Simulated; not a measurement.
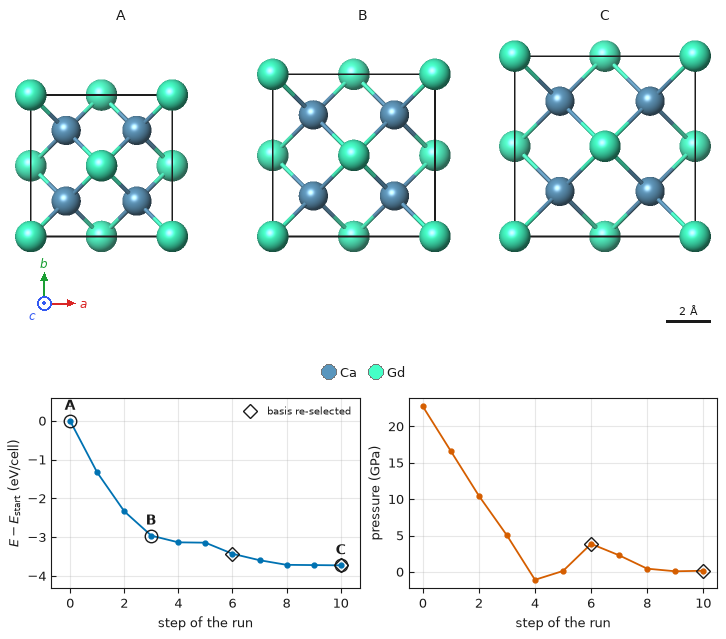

Frames of a relaxation of crystalline Ca2Gd (a generated structure, set up in Fm-3m) (coarse preliminary run), marked on the history of the run. The picture is a ball-and-stick view of the conventional cell (4 times the calculation's cell), seen along the c axis. Lengths and directions refer to the drawn axes.

All numbers below come from an electronic-structure code, DFT PBE, scalar-relativistic, plane waves, PAW. Set-up: plane-wave cutoff 420 eV; k-point mesh 4 × 4 × 4; occupations gaussian; smearing width 0.1 eV; collinear spin; cell and atoms relaxed; force threshold 0.04 eV/Å; at most 70 steps.

Q: Describe the path.

A: The energy falls by 3.726 eV per cell of the calculation in 8 accepted moves (10 points after the start). All forces vanish by symmetry, so only the cell relaxes. The pressure goes from 22.75 to 0.16 GPa. At 2 points the geometry stayed and the basis and grid were re-selected for the new cell (energy shift of 0.286 eV per cell of the calculation at most each time). The atoms keep their places relative to the cell (all moves are under 0.005 Å). The volume changes by +107.3 %, with a = b = c 6.553 → 8.357 Å (+27.5 %). Near-neighbour distances that change, for instance: Ca–Ca 3.277 → 4.178 Å, Ca–Gd 2.838 → 3.618 Å. The space group stays Fm-3m (No. 225). The run took 48 s on 1 thread of Arm Neoverse V2 (shared host), peak memory 0.41 GiB. Energy changes below include the shifts from bases selected anew. From step 0 to 3: volume +50.6 %, energy −2.959 eV per cell of the calculation. From step 3 to 10: volume +37.7 %, energy −0.766 eV per cell of the calculation.
